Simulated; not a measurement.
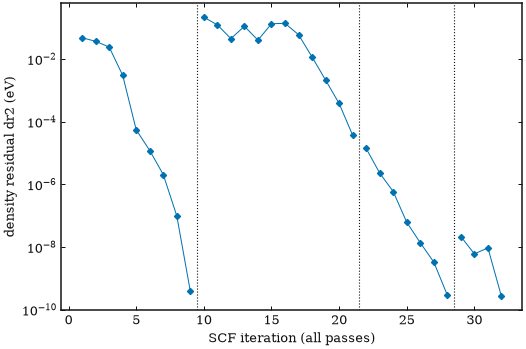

The plot shows the SCF iterations of a calculation: density residual dr2. The run starts with a semilocal functional; after that each stretch between dotted lines is one SCF of the hybrid functional between two exact rebuilds of the exchange operator by the outer loop. The starting density is a sum of atomic densities corrected by a trained network. The program stopped pass 2 early, since the exchange operator was about to change.

The run: OsBr2 (slab, 3 atoms in the cell), by DFT, HSE06, plane waves, PAW; cutoff 420 eV, 6×6×1 k-mesh, Fermi–Dirac smearing of 0.02 eV.

Q: Did the calculation converge?

A: Converged, in 32 iterations in all. There are 4 passes, of 9, 12, 7 and 4 iterations. In pass 2, the residual falls unevenly and jumps up by a factor of two or more twice on the way down. Each pass of the outer loop starts from a smaller residual than the one before, as the exchange operator settles.

Time and hardware: the HSE06 single point behind this (3 atoms in its input) took 52 s of wall time on one NVIDIA H100 GPU, with 2 threads of AMD EPYC 7R13 (Zen 3). The host was shared, so the time is rough. The program was a development build.
